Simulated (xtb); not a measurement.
SiH₂S₂Cl₂: geometry relaxation (part 1 of 3)

The run: geometry relaxation of SiH₂S₂Cl₂ (Si(SH)2Cl2). Method and program: GFN2-xTB (xtb 6.7.1).

The geometry comes from this level: GFN2-xTB.

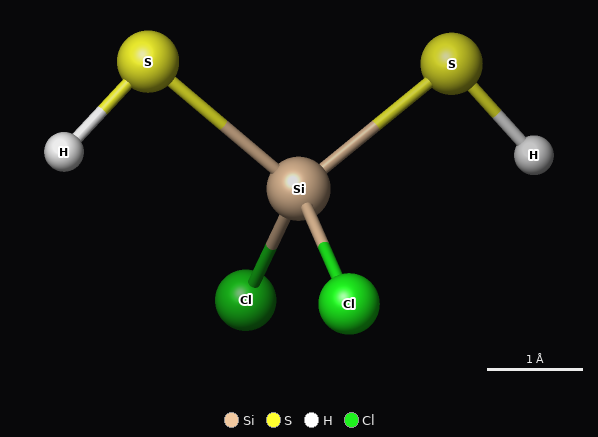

Fig. 1: The input geometry (ball-and-stick view, seen at a tilt). Bond lengths as drawn: Cl–Si 2.03 Å, H–S 1.33 Å and S–Si 2.15 Å.

**Summary**

```csv
quantity,value
outcome,converged
electrons treated,32
total energy,−18.460055 hartree
dispersion energy,−0.008468 hartree
basis functions,52
HOMO,−11.10 eV
LUMO,−6.07 eV
zero-point energy,0.020863 hartree
dipole moment,2.86 D
"wavenumbers, lowest and highest",61 and 2443 cm⁻¹
hardware,"1 thread of Arm Neoverse V1, 24 GiB of memory available, shared host"
peak memory,0.072 GiB
```

**Input (struc.xyz)**
```
7

Si    -0.11764     0.00218    -0.08286
S     -0.00552     0.01273     2.06516
H     -1.31622     0.06138     2.26699
S      1.94085    -0.04045    -0.70475
H      1.68627    -0.07090    -2.00681
Cl    -1.06309     1.65446    -0.77591
Cl    -1.12466    -1.61940    -0.76182
```

**File xcontrol**
```
$chrg 0
$spin 0
$end
```

Run as:
```bash
xtb struc.xyz --input xcontrol --ohess vtight --gfn 2 > out.txt
```

**What the program printed**
```
* xtb version 6.7.1
   ID    Z sym.   atoms
    1   14 Si     1
    2   16 S      2, 4
    3    1 H      3, 5
    4   17 Cl     6, 7

           -------------------------------------------------
          |                Calculation Setup                |
           -------------------------------------------------

          program call               : xtb struc.xyz --input xcontrol --ohess vtight --gfn 2
          coordinate file            : struc.xyz
          omp threads                :                     1

           -------------------------------------------------
          |                 G F N 2 - x T B                 |
           -------------------------------------------------

      * Hamiltonian:
        H0-scaling (s, p, d)           1.850000    2.230000    2.230000
        zeta-weighting                 0.500000
      * Dispersion:
        s8                             2.700000
        a1                             0.520000
        a2                             5.000000
        s9                             5.000000
      * Repulsion:
        kExp                           1.500000    1.000000
        rExp                           1.000000
      * Coulomb:
        alpha                          2.000000
        third order                    shell-resolved
        anisotropic                    true
        a3                             3.000000
        a5                             4.000000
        cn-shift                       1.200000
        cn-exp                         4.000000
        max-rad                        5.000000

          ...................................................
          :                      SETUP                      :
          :.................................................:
          :  # basis functions                  52          :
          :  # atomic orbitals                  47          :
          :  # shells                           17          :
          :  # electrons                        32          :
          :  max. iterations                   250          :
          :  Hamiltonian                  GFN2-xTB          :
          :  restarted?                      false          :
          :  GBSA solvation                  false          :
          :  PC potential                    false          :
          :  electronic temp.          300.0000000     K    :
          :  accuracy                    1.0000000          :
          :  -> integral cutoff          0.2500000E+02      :
          :  -> integral neglect         0.1000000E-07      :
          :  -> SCF convergence          0.1000000E-05 Eh   :
          :  -> wf. convergence          0.1000000E-03 e    :
          :  Broyden damping             0.4000000          :
          :  net charge                          0          :
          :  unpaired electrons                  0          :
          ...................................................

 iter      E             dE          RMSdq      gap      omega  full diag
   1    -18.3395074 -0.183395E+02  0.787E+00    5.72       0.0  T
   2    -18.4147012 -0.751939E-01  0.447E+00    4.70       1.0  T
   3    -18.4589966 -0.442953E-01  0.324E+00    5.26       1.0  T
   4    -18.5027758 -0.437792E-01  0.111E+00    4.83       1.0  T
   5    -18.5063471 -0.357129E-02  0.781E-01    4.92       1.0  T
   6    -18.5081984 -0.185137E-02  0.207E-01    5.02       1.0  T
   7    -18.5082158 -0.173505E-04  0.745E-02    5.02       1.0  T
   8    -18.5082259 -0.100747E-04  0.517E-02    5.02       1.0  T
   9    -18.5082306 -0.478880E-05  0.387E-02    5.02       1.0  T
  10    -18.5082296  0.104921E-05  0.320E-02    5.03       1.2  T
  11    -18.5082340 -0.436772E-05  0.719E-03    5.03       5.3  T
  12    -18.5082342 -0.248507E-06  0.284E-03    5.03      13.3  T
  13    -18.5082343 -0.505076E-07  0.756E-04    5.03      50.0  T
  14    -18.5082343 -0.763510E-09  0.500E-04    5.03      75.7  T

   *** convergence criteria satisfied after 14 iterations ***

         #    Occupation            Energy/Eh            Energy/eV
      -------------------------------------------------------------
         1        2.0000           -1.0957863             -29.8179
       ...           ...                  ...                  ...
        10        2.0000           -0.4876334             -13.2692
        11        2.0000           -0.4694376             -12.7740
        12        2.0000           -0.4600005             -12.5173
        13        2.0000           -0.4592201             -12.4960
        14        2.0000           -0.4427333             -12.0474
        15        2.0000           -0.4130941             -11.2409
        16        2.0000           -0.4079356             -11.1005 (HOMO)
        17                         -0.2232484              -6.0749 (LUMO)
        18                         -0.2217939              -6.0353
        19                         -0.2042297              -5.5574
        20                         -0.2023015              -5.5049
        21                         -0.1628963              -4.4326
       ...                                ...                  ...
        47                          0.7692447              20.9322
      -------------------------------------------------------------
                  HL-Gap            0.1846873 Eh            5.0256 eV
             Fermi-level           -0.3155920 Eh           -8.5877 eV

 SCC (total)                   0 d,  0 h,  0 min,  0.011 sec
 SCC setup                      ...        0 min,  0.000 sec (  0.687%)
 Dispersion                     ...        0 min,  0.000 sec (  0.250%)
 classical contributions        ...        0 min,  0.000 sec (  0.064%)
 integral evaluation            ...        0 min,  0.001 sec ( 13.803%)
 iterations                     ...        0 min,  0.007 sec ( 61.186%)
 molecular gradient             ...        0 min,  0.002 sec ( 22.926%)
 printout                       ...        0 min,  0.000 sec (  0.910%)

         :::::::::::::::::::::::::::::::::::::::::::::::::::::
         ::                     SUMMARY                     ::
         :::::::::::::::::::::::::::::::::::::::::::::::::::::
         :: total energy             -18.460054924222 Eh    ::
         :: gradient norm              0.000203386919 Eh/a0 ::
         :: HOMO-LUMO gap              5.025595916403 eV    ::
         ::.................................................::
         :: SCC energy               -18.508225254305 Eh    ::
         :: -> isotropic ES            0.034982687384 Eh    ::
         :: -> anisotropic ES          0.001831749100 Eh    ::
         :: -> anisotropic XC          0.001303210001 Eh    ::
         :: -> dispersion             -0.008468402253 Eh    ::
         :: repulsion energy           0.048170330083 Eh    ::
         :: add. restraining           0.000000000000 Eh    ::
         :: total charge               0.000000000000 e     ::
         :::::::::::::::::::::::::::::::::::::::::::::::::::::

      -----------------------------------------------------------
     |                   =====================                   |
     |                        A N C O P T                        |
     |                   =====================                   |
     |               Approximate Normal Coordinate               |
     |                Rational Function Optimizer                |
      -----------------------------------------------------------

          ...................................................
          :                      SETUP                      :
          :.................................................:
          :   optimization level         verytight          :
          :   max. optcycles                   200          :
          :   ANC micro-cycles                  20          :
          :   degrees of freedom                15          :
          :.................................................:
          :   RF solver                   davidson          :
          :   write xtbopt.log                true          :
          :   linear?                        false          :
          :   energy convergence         0.1000000E-06 Eh   :
          :   grad. convergence          0.2000000E-03 Eh/α :
          :   maximum RF displ.          1.0000000          :
          :   Hlow (freq-cutoff)         0.1000000E-01      :
          :   Hmax (freq-cutoff)         5.0000000          :
          :   S6 in model hess.         20.0000000          :
          ...................................................

generating ANC from exact Hessian ...
Using Lindh-Hessian (1995)
 Shifting diagonal of input Hessian by    9.6902839982845775E-003
 Lowest  eigenvalues of input Hessian
    0.000000    0.000000    0.000000    0.000000    0.000000    0.000000
    0.010000    0.010118    0.010327    0.012003    0.012274    0.013279
    0.013988    0.014412    0.020515    0.135425    0.232988    0.354936
 Highest eigenvalues
    0.135425    0.232988    0.354936    0.400601    0.847158    0.847278

........................................................................
.............................. CYCLE    1 ..............................
........................................................................

 iter      E             dE          RMSdq      gap      omega  full diag
   1    -18.5082343 -0.185082E+02  0.485E-04    5.03       0.0  T
   2    -18.5082343 -0.384048E-11  0.354E-04    5.03     106.8  T
   3    -18.5082343 -0.111056E-08  0.128E-04    5.03     294.1  T
     SCC iter.                  ...        0 min,  0.002 sec
     gradient                   ...        0 min,  0.002 sec
 * total energy  :   -18.4600549 Eh     change       -0.2978169E-09 Eh
   gradient norm :     0.0002052 Eh/α   predicted     0.0000000E+00 (-100.00%)
   displ. norm   :     0.0104667 α      lambda       -0.7776907E-06
   maximum displ.:     0.0073356 α      in ANC's #8, #7, #1, ...

........................................................................
.............................. CYCLE    2 ..............................
........................................................................

 iter      E             dE          RMSdq      gap      omega  full diag
   1    -18.5082509 -0.185083E+02  0.258E-02    5.03       0.0  T
   2    -18.5082509 -0.379294E-07  0.169E-02    5.03       2.2  T
   3    -18.5082504  0.479896E-06  0.896E-03    5.03       4.2  T
   4    -18.5082509 -0.530392E-06  0.369E-03    5.03      10.2  T
   5    -18.5082510 -0.208408E-07  0.126E-03    5.03      29.9  T
   6    -18.5082510 -0.184076E-08  0.846E-04    5.03      44.7  T
   7    -18.5082510 -0.159695E-08  0.533E-04    5.03      70.9  T
     SCC iter.                  ...        0 min,  0.003 sec
     gradient                   ...        0 min,  0.002 sec
 * total energy  :   -18.4600543 Eh     change        0.5977979E-06 Eh
   gradient norm :     0.0003524 Eh/α   predicted    -0.3897563E-06 (-165.20%)
   displ. norm   :     0.0070294 α      lambda       -0.1110021E-05
   maximum displ.:     0.0044544 α      in ANC's #7, #8, #1, ...

........................................................................
.............................. CYCLE    3 ..............................
........................................................................

 iter      E             dE          RMSdq      gap      omega  full diag
   1    -18.5082292 -0.185082E+02  0.169E-02    5.03       0.0  T
   2    -18.5082292 -0.214736E-07  0.109E-02    5.03       3.5  T
   3    -18.5082290  0.187266E-06  0.583E-03    5.03       6.5  T
   4    -18.5082292 -0.207071E-06  0.268E-03    5.03      14.1  T
   5    -18.5082292 -0.134145E-07  0.806E-04    5.03      46.9  T
   6    -18.5082292 -0.710500E-09  0.491E-04    5.03      77.0  T
     SCC iter.                  ...        0 min,  0.003 sec
     gradient                   ...        0 min,  0.002 sec
 * total energy  :   -18.4600551 Eh     change       -0.8154738E-06 Eh
   gradient norm :     0.0000671 Eh/α   predicted    -0.5560485E-06 ( -31.81%)
   displ. norm   :     0.0051830 α      lambda       -0.1888506E-06
   maximum displ.:     0.0029684 α      in ANC's #9, #6, #8, ...

........................................................................
.............................. CYCLE    4 ..............................
........................................................................
```

The xtb run behind this (7 atoms in its input) took 0.39 s of wall time on one thread of Arm Neoverse V1. The machine was shared, so the time is rough.
